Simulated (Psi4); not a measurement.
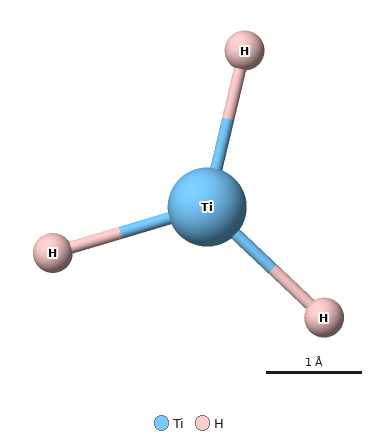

The structure as given in the input (ball-and-stick view, seen on its broad side). Sticks mark near contacts. Bond lengths as drawn: H–Ti 1.70 Å.

## Run report: TiH3, geometry relaxation (part 1 of 3)

System: TiH3, multiplicity 2, SMILES [H][Ti]([H])[H].
Method: CAM-B3LYP/6-31G*, UKS (Psi4 1.11).

The run did not end well. The geometry comes from this level: GFN2-xTB.

The input (h3ti.py):
```python
import psi4

psi4.set_memory(1600000000)
psi4.set_num_threads(1)
psi4.core.set_output_file('output.dat', False)

geom = psi4.geometry("""
0 2
Ti    -0.000130     0.000070     0.000140
H      1.694600    -0.027980     0.012960
H     -0.823130     1.481870    -0.017560
H     -0.871350    -1.453960     0.004460
symmetry c1
""")

psi4.set_options({
    'reference': 'uks',
    'puream': True,
    'scf_type': 'pk',
    'dft_radial_points': 50,
    'dft_spherical_points': 194,
    'g_convergence': 'gau_tight',
    'geom_maxiter': 50,
    'maxiter': 150,
})

e_tot, wfn = psi4.optimize("cam-b3lyp/6-31G*", return_wfn=True)
print('E =', round(e_tot, 9))
print(geom.to_string(dtype='xyz', units='Angstrom'))
for k, v in sorted(psi4.core.scalar_variables().items()):
    print(f'{k:45s} {v:18.10f}')
```

Run on 1 thread of Intel Xeon (Sapphire Rapids), 16 GiB of memory available, shared host.

Launch command:
```bash
python h3ti.py
```

Output:
```
gradient() will perform analytic gradient computation.

   => Loading Basis Set <=

    Name: 6-31G*
    Role: ORBITAL
    Keyword: BASIS

         ---------------------------------------------------------
                                   SCF
                              UKS Reference
                        1 Threads,   1525 MiB Core
         ---------------------------------------------------------

  ==> Geometry <==

    Molecular point group: c1
    Full point group: C1

    Geometry (in Angstrom), charge = 0, multiplicity = 2:

       Center              X                  Y                   Z               Mass
    ------------   -----------------  -----------------  -----------------  -----------------
         TI          -0.000010083902     0.000005536260     0.000011072520    47.947941980000
         H            1.694719916098    -0.028044463740     0.012831072520     1.007825032230
         H           -0.823010083902     1.481805536260    -0.017688927480     1.007825032230
         H           -0.871230083902    -1.454024463740     0.004331072520     1.007825032230

  Running in c1 symmetry.

  Rotational constants: A =      3.88218  B =      3.87993  C =      1.94053 [cm^-1]
  Rotational constants: A = 116384.90784  B = 116317.51529  C =  58175.60226 [MHz]
  Nuclear repulsion =   21.145131886059932

  Charge       = 0
  Multiplicity = 2
  Electrons    = 25
  Nalpha       = 13
  Nbeta        = 12

  ==> Algorithm <==

  SCF Algorithm Type is PK.
  DIIS enabled.
  MOM disabled.
  Fractional occupation disabled.
  Guess Type is SAD.
  Energy threshold   = 1.00e-08
  Density threshold  = 1.00e-08
  Integral threshold = 1.00e-12

  ==> Primary Basis <==

  Basis Set: 6-31G*
    Blend: 6-31G*
    Number of shells: 18
    Number of basis functions: 40
    Number of Cartesian functions: 45
    Spherical Harmonics?: true
    Max angular momentum: 3

  ==> DFT Potential <==

   => LibXC <=

    Version 7.1.2

   => Composite Functional: CAM-B3LYP <=

    CAM-B3LYP Hyb-GGA Exchange-Correlation Functional

    Deriv               =              1
    GGA                 =           TRUE
    Meta                =          FALSE

    Exchange Hybrid     =           TRUE
    MP2 Hybrid          =          FALSE

   => Exchange Functionals <=

    0.3500         Becke 88 [omega = 0.3300]
    0.4600   Short-range recipe for B88 functional - erf [omega = 0.3300]

   => Exact (HF) Exchange <=

    0.4600            HF,LR [omega = 0.3300]
    0.1900               HF

   => Correlation Functionals <=

    0.1900   Vosko, Wilk & Nusair (VWN5)
    0.8100   Lee, Yang & Parr

   => LibXC Density Thresholds  <==

    XC_HYB_GGA_XC_CAM_B3LYP:  1.00E-14

   => Molecular Quadrature <=

    Radial Scheme          =       TREUTLER
    Pruning Scheme         =           NONE
    Nuclear Scheme         =       TREUTLER

    Blocking Scheme        =         OCTREE
    BS radius alpha        =              1
    Pruning alpha          =              1
    Radial Points          =             50
    Spherical Points       =            194
    Total Points           =          38175
    Total Blocks           =            352
    Max Points             =            252
    Max Functions          =             40
    Weights Tolerance      =       1.00E-15

  ==> Integral Setup <==

  Using in-core PK algorithm.
   Calculation information:
      Number of atoms:                   4
      Number of AO shells:              18
      Number of primitives:             55
      Number of atomic orbitals:        45
      Number of basis functions:        40

      Integral cutoff                 1.00e-12
      Number of threads:                 1

  Performing in-core PK
  Using 1009830 doubles for integral storage.
  We computed 14706 shell quartets total.
  Whereas there are 14706 unique shell quartets.

  Computing range-separated integrals for PK
  We computed 14706 wK shell quartets total.
  Whereas there are 14706 wK unique shell quartets.

  ==> DiskJK: Disk-Based J/K Matrices <==

    J tasked:                  Yes
    K tasked:                  Yes
    wK tasked:                 Yes
    Omega:               3.300E-01
    Memory [MiB]:             1103
    Schwarz Cutoff:          1E-12

  Cached 100.0% of DFT collocation blocks in 0.040 [GiB].

  Minimum eigenvalue in the overlap matrix is 9.1540609554E-02.
  Reciprocal condition number of the overlap matrix is 2.8033003780E-02.
    Using symmetric orthogonalization.

  ==> Pre-Iterations <==

  SCF Guess: Superposition of Atomic Densities via on-the-fly atomic UHF (no occupation information).

   -------------------------
    Irrep   Nso     Nmo
   -------------------------
     A         40      40
   -------------------------
    Total      40      40
   -------------------------

  ==> Iterations <==

                        Total Energy        Delta E     RMS |[F,P]|

   @UKS iter SAD:  -850.42063186442863   -8.50421e+02   0.00000e+00
   @UKS iter   1:  -851.06054099986193   -6.39909e-01   4.89987e-03 DIIS/ADIIS
   @UKS iter   2:  -851.07188074738542   -1.13397e-02   3.83336e-03 DIIS/ADIIS
   @UKS iter   3:  -851.08673807516539   -1.48573e-02   1.19238e-03 DIIS/ADIIS
   @UKS iter   4:  -851.08836746295128   -1.62939e-03   1.15846e-04 DIIS/ADIIS
   @UKS iter   5:  -851.08846424880039   -9.67858e-05   6.05631e-05 DIIS
   @UKS iter   6:  -851.08850040347761   -3.61547e-05   3.38473e-05 DIIS
   @UKS iter   7:  -851.08850841948617   -8.01601e-06   1.40141e-05 DIIS
   @UKS iter   8:  -851.08850992570797   -1.50622e-06   3.98351e-06 DIIS
   @UKS iter   9:  -851.08851007583758   -1.50130e-07   1.98526e-06 DIIS
[... 23 lines of further cycles ...]
   @UKS iter  33:  -851.08849445266821    4.62398e-09   4.70091e-07 DIIS
   @UKS iter  34:  -851.08849446058673   -7.91852e-09   3.41427e-07 DIIS
   @UKS iter  35:  -851.08849445327894    7.30779e-09   1.89084e-06 DIIS
   @UKS iter  36:  -851.08849445608553   -2.80659e-09   7.71723e-07 DIIS
   @UKS iter  37:  -851.08849442177006    3.43155e-08   4.19428e-07 DIIS
   @UKS iter  38:  -851.08849440771030    1.40598e-08   7.07277e-08 DIIS
   @UKS iter  39:  -851.08849439794733    9.76297e-09   1.69067e-07 DIIS
   @UKS iter  40:  -851.08849439685162    1.09571e-09   1.19992e-07 DIIS
   @UKS iter  41:  -851.08849439661321    2.38401e-10   1.17851e-08 DIIS
   @UKS iter  42:  -851.08849439648475    1.28466e-10   7.60579e-09 DIIS
  Energy and wave function converged.

  ==> Post-Iterations <==

   Electrons on quadrature grid:
      Nalpha   =   13.0000019564 ; deviation = 1.956e-06
      Nbeta    =   12.0000015406 ; deviation = 1.541e-06
      Ntotal   =   25.0000034970 ; deviation = 3.497e-06

   @Spin Contamination Metric:   1.014592834E-02
   @S^2 Expected:                7.500000000E-01
   @S^2 Observed:                7.601459283E-01
   @S   Expected:                5.000000000E-01
   @S   Observed:                5.000000000E-01

    Orbital Energies [Eh]
    ---------------------

    Alpha Occupied:

       1A   -178.965148     2A    -20.006029     3A    -16.724905
       4A    -16.722022     5A    -16.714198     6A     -2.499922
       7A     -1.619808     8A     -1.603976     9A     -1.599881
      10A     -0.384024    11A     -0.347765    12A     -0.344038
      13A     -0.305663

    Alpha Virtual:

      14A     -0.057266    15A     -0.038964    16A     -0.027373
      17A     -0.023635    18A     -0.003156    19A      0.082553
      20A      0.099644    21A      0.100675    22A      0.150059
      23A      0.196252    24A      0.249150    25A      0.249919
      26A      0.839614    27A      0.862276    28A      0.890975
      29A      0.898815    30A      0.907070    31A      1.050202
      32A      1.176657    33A      1.177777    34A      2.070858
      35A      2.071735    36A      2.075087    37A      2.090645
      38A      2.113680    39A      2.120208    40A      2.205618

    Beta Occupied:

       1A   -178.965143     2A    -19.994497     3A    -16.721234
       4A    -16.709544     5A    -16.701064     6A     -2.459341
       7A     -1.588156     8A     -1.561836     9A     -1.539065
      10A     -0.385835    11A     -0.345896    12A     -0.340018

    Beta Virtual:

      13A     -0.042239    14A     -0.020165    15A     -0.012423
      16A     -0.011824    17A     -0.000723    18A      0.022892
      19A      0.084890    20A      0.103334    21A      0.105540
      22A      0.156862    23A      0.200127    24A      0.252862
      25A      0.258116    26A      0.872342    27A      0.894115
      28A      0.901064    29A      0.903553    30A      0.907562
      31A      1.051107    32A      1.182715    33A      1.184030
      34A      2.089628    35A      2.112538    36A      2.120162
      37A      2.131101    38A      2.132271    39A      2.166493
      40A      2.221151

    Final Occupation by Irrep:
              A
    DOCC [    12 ]
    SOCC [     1 ]
    NA   [    13 ]
    NB   [    12 ]

  @UKS Final Energy:  -851.08849439648475

   => Energetics <=

    Nuclear Repulsion Energy =             21.1451318860599322
    One-Electron Energy =               -1206.3885656143615961
    Two-Electron Energy =                 367.3286088717197231
    DFT Exchange-Correlation Energy =     -33.1736695399029529
    Empirical Dispersion Energy =           0.0000000000000000
    VV10 Nonlocal Energy =                  0.0000000000000000
    Total Energy =                       -851.0884943964847480

  UHF NO Occupations:
  HONO-2 :   11  A 1.9982234
  HONO-1 :   12  A 1.9970632
  HONO-0 :   13  A 1.0000000
  LUNO+0 :   14  A 0.0029368
  LUNO+1 :   15  A 0.0017766
  LUNO+2 :   16  A 0.0002245
  LUNO+3 :   17  A 0.0000688

Computation Completed

Properties will be evaluated at   0.000000,   0.000000,   0.000000 [a0]

Properties computed using the SCF density matrix

 Multipole Moments:

 ------------------------------------------------------------------------------------
     Multipole            Electronic (a.u.)      Nuclear  (a.u.)        Total (a.u.)
 ------------------------------------------------------------------------------------

 L = 1.  Multiply by 2.5417464519 to convert [e a0] to [Debye]
 Dipole X            :          0.0764198            0.0004874            0.0769071
 Dipole Y            :         -0.0002866           -0.0002676           -0.0005541
 Dipole Z            :          0.0016282           -0.0005351            0.0010930
 Magnitude           :                                                    0.0769169

 ------------------------------------------------------------------------------------

	total time  =          5 seconds =       0.08 minutes

         ------------------------------------------------------------
                                   SCF GRAD
         ------------------------------------------------------------

  ==> Geometry <==

    Molecular point group: c1
    Full point group: C1

    Geometry (in Angstrom), charge = 0, multiplicity = 2:

       Center              X                  Y                   Z               Mass
    ------------   -----------------  -----------------  -----------------  -----------------
         TI          -0.000010083902     0.000005536260     0.000011072520    47.947941980000
         H            1.694719916098    -0.028044463740     0.012831072520     1.007825032230
         H           -0.823010083902     1.481805536260    -0.017688927480     1.007825032230
         H           -0.871230083902    -1.454024463740     0.004331072520     1.007825032230

  Nuclear repulsion =   21.145131886059932

  ==> Basis Set <==

  Basis Set: 6-31G*
    Blend: 6-31G*
    Number of shells: 18
    Number of basis functions: 40
    Number of Cartesian functions: 45
    Spherical Harmonics?: true
    Max angular momentum: 3

  ==> DirectJKGrad: Integral-Direct SCF Gradients <==

    Gradient:                    1
    J tasked:                  Yes
    K tasked:                  Yes
    wK tasked:                 Yes
    Omega:               3.300E-01
    Integrals threads:           1
    Schwarz Cutoff:          1E-12

   => Molecular Quadrature <=

    Radial Scheme          =       TREUTLER
    Pruning Scheme         =           NONE
    Nuclear Scheme         =       TREUTLER

    Blocking Scheme        =         OCTREE
    BS radius alpha        =              1
    Pruning alpha          =              1
    Radial Points          =             50
    Spherical Points       =            194
    Total Points           =          38175
    Total Blocks           =            352
    Max Points             =            252
    Max Functions          =             40
    Weights Tolerance      =       1.00E-15

  -Total Gradient:
     Atom            X                  Y                   Z
    ------   -----------------  -----------------  -----------------
       1       -0.001918574595     0.000015022951    -0.000014864602
       2       -0.009779450718     0.000171425520    -0.000075115663
       3        0.005738512205    -0.006882959607     0.000095959351
       4        0.005931190142     0.006712640646    -0.000006091696

	total time  =          1 seconds =       0.02 minutes

    			-----------------------------------------

    			 OPTKING 3.0: for geometry optimizations

    			        with contributions from

    			-----------------------------------------

	                            ===> Fragment 1 <==

	 Z (Atomic Numbers)          Masses                          Geom
	      22.000000            47.947942         -0.00001906  0.00001046  0.00002092
	       1.000000             1.007825          3.20255650 -0.05299636  0.02424721
	       1.000000             1.007825         -1.55526366  2.80020663 -0.03342723
	       1.000000             1.007825         -1.64638625 -2.74770802  0.00818454

	 - Coordinate -           - BOHR/RAD -       - ANG/DEG -
	 R(1,2)           =         3.203106           1.695011
	 R(1,3)           =         3.203280           1.695103
	 R(1,4)           =         3.203209           1.695065
	 B(2,1,3)         =         2.094373         119.998747
	 B(2,1,4)         =         2.094019         119.978472
	 B(3,1,4)         =         2.094793         120.022778
	 O(2,1,3,4)       =        -0.000334          -0.019135
	 O(3,1,2,4)       =         0.000334           0.019126
	 O(4,1,2,3)       =        -0.000334          -0.019130
```

Timing: the Psi4 run behind this (4 atoms in its input) was stopped at its time limit after 2.3 min of wall time on one thread of Intel Xeon Platinum 8488C (Sapphire Rapids). The machine was shared with other jobs, which can slow a run.
